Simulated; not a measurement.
# Atomic motion in the optical modes of TiSeS

A single layer of TiSeS with a hexagonal cell, 3.0 Å from its lowest to its highest nuclei. The arrows show how the atoms move in one of the vibrations at the zone centre; half a period later all arrows turn round. Modes computed with LDA by linear response.

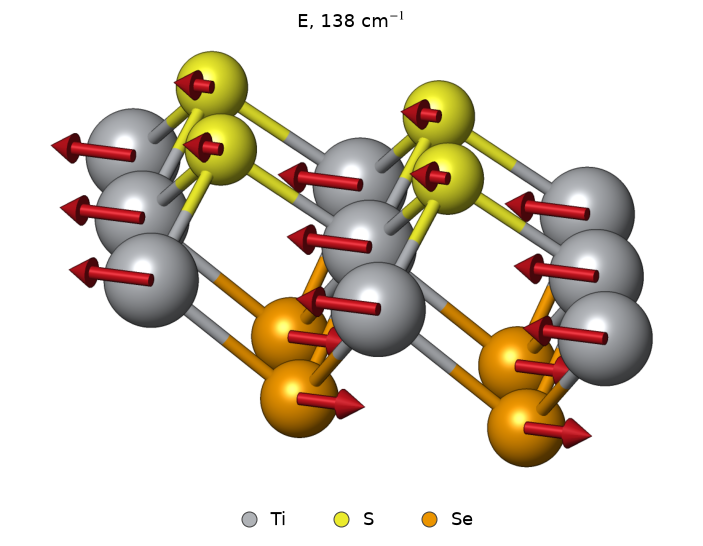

The E mode at 138 cm⁻¹ is twofold, so the motion can also point elsewhere; in it Se has 48 % of the kinetic energy.

Away from the zone centre this structure has imaginary frequencies with LDA, so it isn't stable at this level.

Run time: 2.1 min on 4 threads of Arm Neoverse V1, shared host (DFPT phonons, LDA, TiSeS, 3 atoms, k-mesh 18×18×1, cutoff 420 eV).
